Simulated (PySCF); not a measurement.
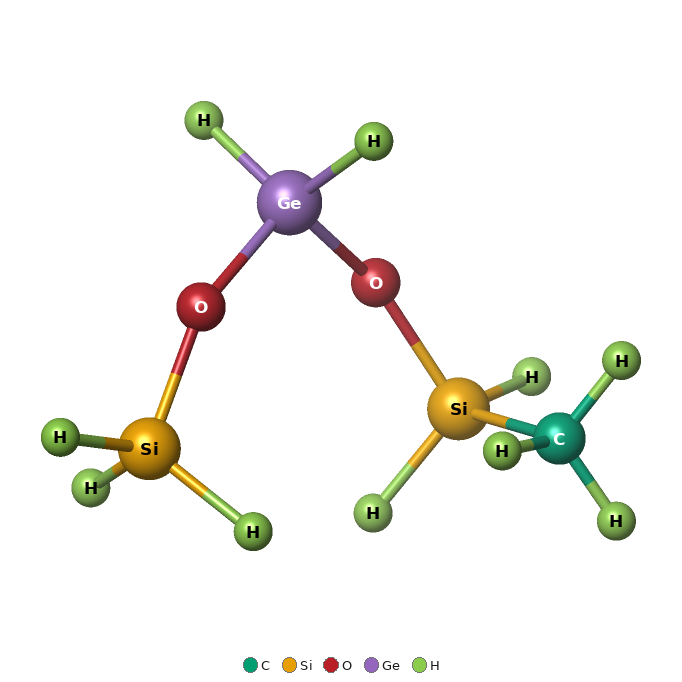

The computed structure is the end point of a GFN2-xTB optimisation. No frequency run is at hand to confirm it as a minimum. Properties computed with PBE0/def2-SVPD, gas phase (PySCF 2.14.0). Excitations: vertical, linear response.

What does the calculation give?

The species is CH10GeO2Si2 (`C[SiH2][O][GeH2][O][SiH3]`).
- dipole moment: 0.80 D
- HOMO energy (Kohn–Sham orbital): −8.27 eV
- LUMO energy (Kohn–Sham orbital): −0.02 eV
- HOMO–LUMO gap: 8.25 eV
- mean static polarisability: 95.9 bohr³
- lowest vertical singlet excitation: 6.99 eV
- its oscillator strength: 0.000

The geometry is semi-empirical. Around Ge, Si such bond lengths and angles can be off by a tenth of an ångström or more and by several degrees, and values that hang on the shape move with them.

The TDDFT PBE0/def2-SVPD run behind this (16 atoms in its input) took 78 s on one thread (processor not recorded).
